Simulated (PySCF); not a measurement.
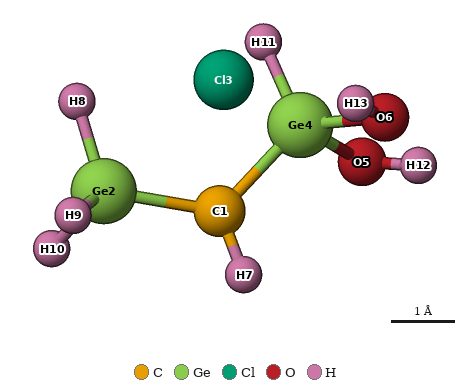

Fig. 1: The structure as given in the input (ball-and-stick view, seen at a tilt; atoms are numbered from 1 in the order of the input). Sticks mark near contacts.

**CH$_{7}$ClGe$_{2}$O$_{2}$ (charge −1): EPR calculation**

- system: CH$_{7}$ClGe$_{2}$O$_{2}$, charge −1, multiplicity 2
- method: UKS B3LYP, IGLO-III on C Cl O, def2-TZVP-core on Ge, pcH-1 on H, non-relativistic, mean-field spin-orbit, GIAO (PySCF 2.14.0)

The input:
```
{"job": {"kind": "epr"}, "charge": -1, "multiplicity": 2}
C      0.548779     0.085997    -0.743012
Ge     2.110986    -0.650877     0.083958
Cl     0.296593     1.034352     2.133981
Ge    -1.229537    -0.097029    -0.045931
O     -2.269173    -0.513855    -1.479723
O     -2.089359     1.410973     0.383722
H      0.686075     0.780792    -1.582635
H      1.781471    -1.678367     1.180068
H      3.127401     0.386162     0.609816
H      2.913272    -1.447534    -1.008477
H     -1.426417    -1.284805     0.912889
H     -2.915068     0.198668    -1.538945
H     -1.524073     1.758543     1.101623
```

The first line tells a small driver script what to run in PySCF; the rest is the geometry in Å.

Run as:
```bash
OMP_NUM_THREADS=1 python <driver script> task.json out
```

Log:
```
UKS, coarse grid
  cycle   1  E = -4806.91121876  |g| = 2.04e+00
  cycle   2  E = -4806.12012619  |g| = 2.03e+00
  cycle   3  E = -4807.07448834  |g| = 8.31e-01
  cycle   4  E = -4807.28718533  |g| = 2.28e-01
  cycle   5  E = -4807.29934520  |g| = 6.19e-02
  cycle   6  E = -4807.30054814  |g| = 2.46e-02
  cycle   7  E = -4807.30078482  |g| = 4.76e-03
  cycle   8  E = -4807.30079119  |g| = 2.07e-03
  cycle   9  E = -4807.30079306  |g| = 7.48e-04
UKS, final grid
  cycle   1  E = -4807.30074101  |g| = 1.17e-03
  cycle   2  E = -4807.30073960  |g| = 2.11e-03
  cycle   3  E = -4807.30074167  |g| = 1.17e-04
  cycle   4  E = -4807.30074167  |g| = 7.79e-05
  cycle   5  E = -4807.30074167  |g| = 2.06e-05
E = -4807.30074167 Eh   <S^2> = 0.7552 (exact 0.7500)
g shifts (ppm)      1          2          3
  rmc          -165       -165       -165
  gc             30         23         15
  oz_so       -2634        464       3061
  total       -2769        322       2911
hyperfine (MHz)  atom isotope    a_iso     a_fc   dipolar eigenvalues
    0   13C      85.05      85.68    -71.80    -70.32    142.12
    1  73Ge      16.94      17.21     -0.69     -0.55      1.24
    2  35Cl      21.31      20.33    -19.85    -19.63     39.48
    3  73Ge      14.21      14.38     -1.49     -0.22      1.71
    4   17O      -6.12      -6.13     -1.77      0.76      1.01
    5   17O      -0.69      -0.63     -3.66      1.70      1.96
    6    1H     -51.78     -51.69    -34.42     -1.15     35.56
    7    1H      -1.92      -1.91     -2.72     -1.94      4.66
    8    1H      50.75      50.76     -2.58     -1.80      4.38
    9    1H      31.45      31.45     -2.87     -2.29      5.17
   10    1H      -4.90      -4.90     -2.83     -1.90      4.73
   11    1H       2.07       2.07     -1.63     -1.24      2.86
   12    1H      -0.52      -0.51     -3.19     -0.68      3.86
```

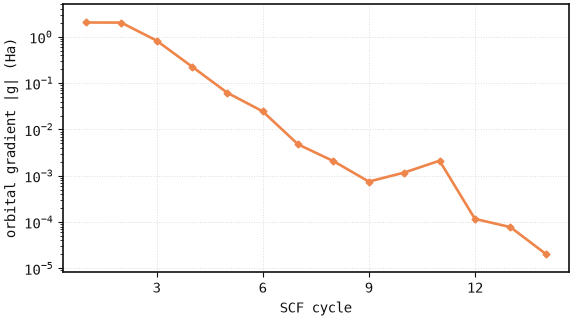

Fig. 2: Convergence of the self-consistent field: orbital gradient |g| against the SCF cycle. All cycles printed in the log are drawn one after another.

Results in brief:

```json
{"quantity": "outcome", "value": "converged"}
{"quantity": "total energy", "value": "−4807.300742 hartree"}
{"quantity": "⟨S²⟩", "value": "0.755"}
{"quantity": "isotropic g", "value": "2.0025"}
{"quantity": "hardware", "value": "1 CPU thread, shared host"}
{"quantity": "wall time", "value": "8.1 min"}
{"quantity": "peak memory", "value": "1.3 GiB"}
```

Hardware: one thread of Arm Neoverse V1. The machine was shared with other jobs.
